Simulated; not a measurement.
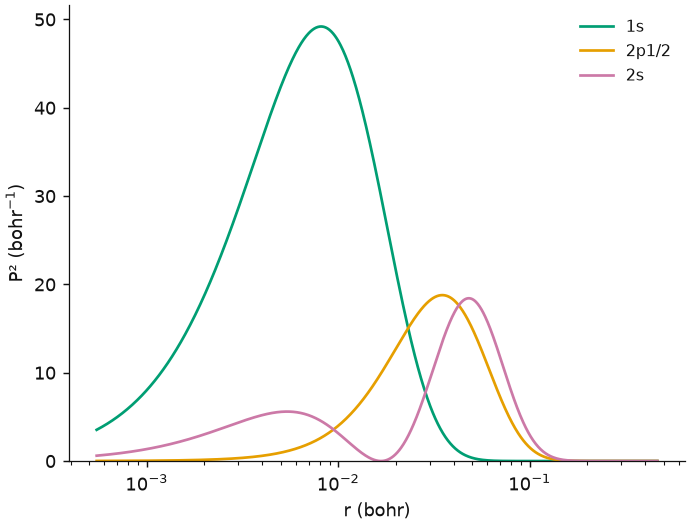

The uranium ion U⁸⁰⁺ in the configuration [Ne] 3s2. Level of theory: Dirac Kohn-Sham, PBE, spin-unpolarised, spherical densities, finite nucleus. Computed with the in-house radial solver.

```
Z 92
configuration [Ne] 3s2 3p0 4s0 3d0
relativity Dirac
functional pbe,pbe
spin unpolarised
j_filling energy
nucleus finite rms 5.8571 fm
c 137.035999084
```

The plot shows the radial probability densities P² (large components) of 2p1/2, 1s and 2s.

**What does the plot show?**

1s: outer maximum at 0.00813 bohr, ⟨r⟩ = 0.0137 bohr, 0 nodes, eigenvalue −123.7 keV; 2p1/2: outer maximum at 0.0344 bohr, ⟨r⟩ = 0.0451 bohr, 0 nodes, eigenvalue −28.59 keV; 2s: outer maximum at 0.0483 bohr, ⟨r⟩ = 0.0558 bohr, 1 node, eigenvalue −29.22 keV.

Timing: the run behind this took 0.05 s of wall time on one thread (processor not recorded).
